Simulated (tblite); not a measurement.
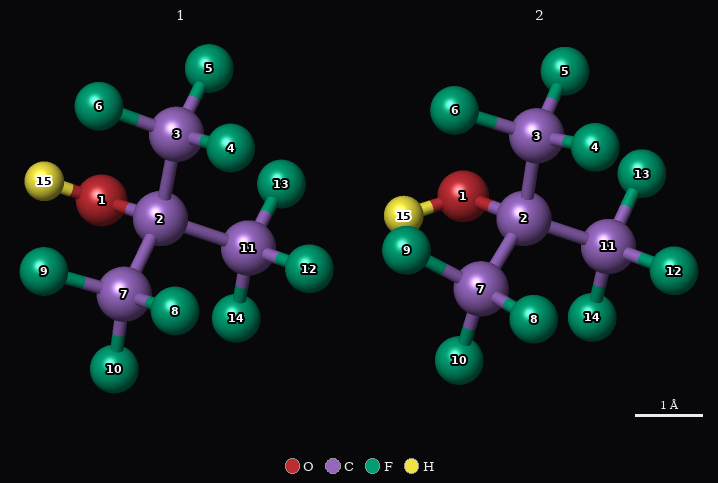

Two geometries of C4HF9O, drawn at one scale. One is the start of a relaxation, the other its converged end. A ball-and-stick model, seen from a free direction.

Method: tblite 0.8.0, GFN2-xTB geometry optimisation, gas phase. 

Which geometry has the lower energy?

Answer. Structure 1 is the relaxed one. Over 57 geometry steps the energy falls by 21.0 kcal/mol. The atom that moves furthest after the best rigid fit is H15 (0.52 Å). By element the largest moves are H 0.52 Å, F 0.33 Å, O 0.10 Å, C 0.10 Å. Among the contacts that change: C11–F13 1.389 → 1.326 Å, C2–C11 1.492 → 1.555 Å, C3–F6 1.398 → 1.339 Å, C2–C7 1.508 → 1.559 Å. Bond angles that change, for instance: C2–C3–F5 105.8° → 111.4°, F13–C11–F14 112.7° → 107.6°, C2–O1–H15 107.9° → 112.3°. Groups turn about O1–C2 by about 40°. Cost: 0.34 s on 2 threads of Intel(R) Xeon(R) 6975P-C, on a shared host.
